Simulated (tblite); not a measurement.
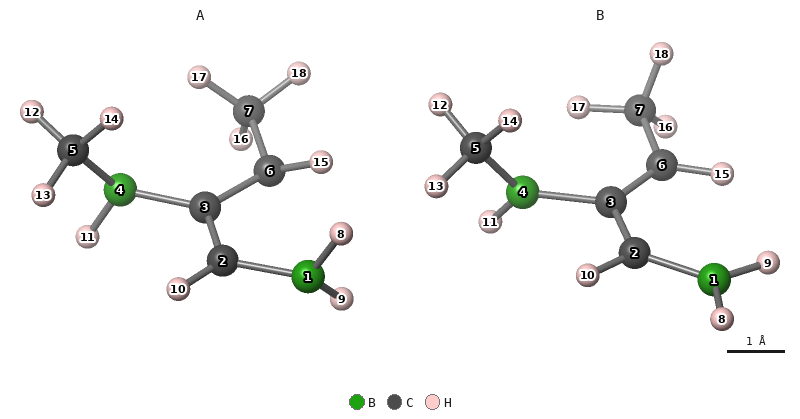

Two geometries of C5H11B2 (multiplicity 2), drawn at one scale. One is the start of a relaxation, the other its converged end. The picture is a ball-and-stick view, seen from a free direction.

Method: tblite 0.8.0, GFN2-xTB geometry optimisation, gas phase. 

**Which geometry has the lower energy?**

Structure B is the relaxed one. H8 moves most after the best rigid fit: 1.59 Å. Largest moves by element: H 1.59 Å, C 0.26 Å, B 0.20 Å. Some distances before and after: C3–C6 1.481 → 1.370 Å, C2–C3 1.357 → 1.417 Å, C5–H13 1.127 → 1.090 Å, B1–C2 1.550 → 1.518 Å. Bond angles that change, for instance: B1–C2–C3 117.4° → 129.3°, C2–B1–H9 113.7° → 122.9°, C3–C6–C7 115.7° → 123.7°. The energy falls by 1.475 eV in 128 geometry steps. Cost: 0.75 s on 1 thread of Arm Neoverse V1, on a shared host.
